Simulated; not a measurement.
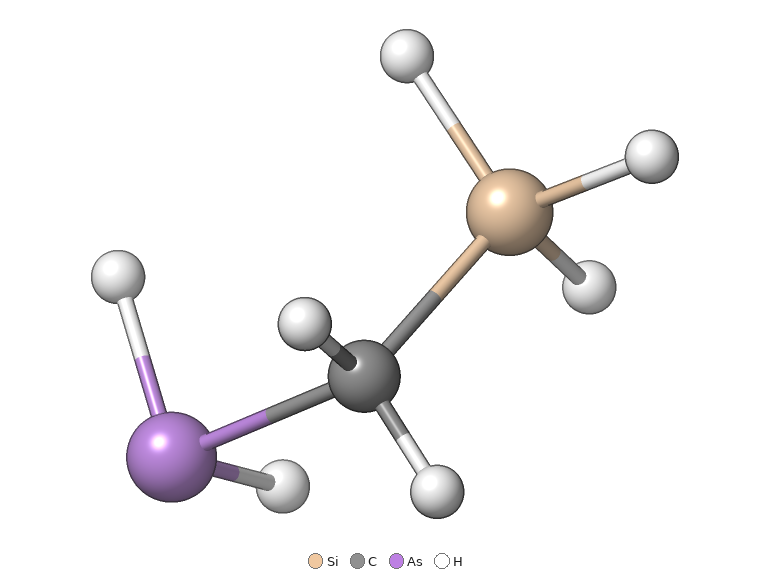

The picture shows the input geometry.

The calculation was set up as follows.

```yaml
crystal:
  periodic: [false, false, false]
  atoms:
    - {symbol: Si, position_ang: [-1.000950, 0.541432, -0.467876]}
    - {symbol: C, position_ang: [0.116945, -0.923758, -0.167297]}
    - {symbol: As, position_ang: [1.730187, -0.510955, 0.904881]}
    - {symbol: H, position_ang: [-2.195552, 0.166645, -1.277287]}
    - {symbol: H, position_ang: [-0.253659, 1.601090, -1.195922]}
    - {symbol: H, position_ang: [-1.468006, 1.091060, 0.832551]}
    - {symbol: H, position_ang: [-0.414531, -1.720233, 0.360024]}
    - {symbol: H, position_ang: [0.468070, -1.348456, -1.111356]}
    - {symbol: H, position_ang: [1.001514, 0.291677, 1.978278]}
    - {symbol: H, position_ang: [2.099083, 0.760599, 0.146903]}
basis:
  gaussian: {orbitals: "6-31G*"}
hamiltonian: {xc: {name: revPBE}}
md: {timestep: 1 fs, n_steps: 20, ensemble: nve, temperature: 500, initial_velocities: maxwell_boltzmann, seed: 386}
```

It was started with:

```sh
dft run in.yaml --threads 2 --pin off --events-out ev --progress --plain --max-ram 4352MiB
```

What the program printed (its end):

```
mean field -69854.32927373 eV, -2567.0992518447 hartree, gradient 1.9e-5 eV, S^2 0.000000; 1 other end points of the search recorded, 0 dependent functions left out
the calculation of the forces begins
reference -69854.32931877 eV, -2567.0992534996 hartree; 30, 30 occupied and 53, 53 virtual orbitals, 1060 factors
md step    20: t =    20.00 fs  T =   240.5 K  F+E_penalty+E_count = -69854.32927373 eV  E_kin = 0.248732 eV  conserved = -69854.08054174 eV  (45 SCF iters)
Total energy: -69854.32931877 eV, -2567.0992534996 hartree
Atom 0 at    -1.021594     0.561168    -0.449435 Å, force    -1.298133    -1.070471    -0.744778 eV/Å
Atom 1 at     0.079096    -1.001720    -0.232104 Å, force     0.957560    -0.389593    -0.961444 eV/Å
Atom 2 at     1.741219    -0.507121     0.920172 Å, force    -0.110898     0.468825    -0.609197 eV/Å
Atom 3 at    -2.261346     0.225748    -1.394451 Å, force     0.838872     0.264450     0.754716 eV/Å
Atom 4 at    -0.192748     1.509502    -1.199751 Å, force     0.349670     0.488502    -0.262186 eV/Å
Atom 5 at    -1.571477     1.265704     0.771861 Å, force     0.204764    -0.312065    -0.017684 eV/Å
Atom 6 at    -0.301875    -1.958268     0.216907 Å, force    -0.127423     0.767402    -0.196386 eV/Å
Atom 7 at     0.486968    -1.298615    -1.298820 Å, force    -0.593597     0.542406     1.726044 eV/Å
Atom 8 at     0.995536     0.545604     1.813788 Å, force     0.155024    -0.181562    -0.205773 eV/Å
Atom 9 at     2.288062     0.646819    -0.054482 Å, force    -0.375839    -0.577893     0.516688 eV/Å
Dipole moment:     0.013875    -0.089800    -0.010238 e Å
```

The run converged.

The calculation behind this (10 atoms in its input) took 36 s of wall time on 2 threads of Arm Neoverse V1. The host was shared with other jobs. The program was a development build.
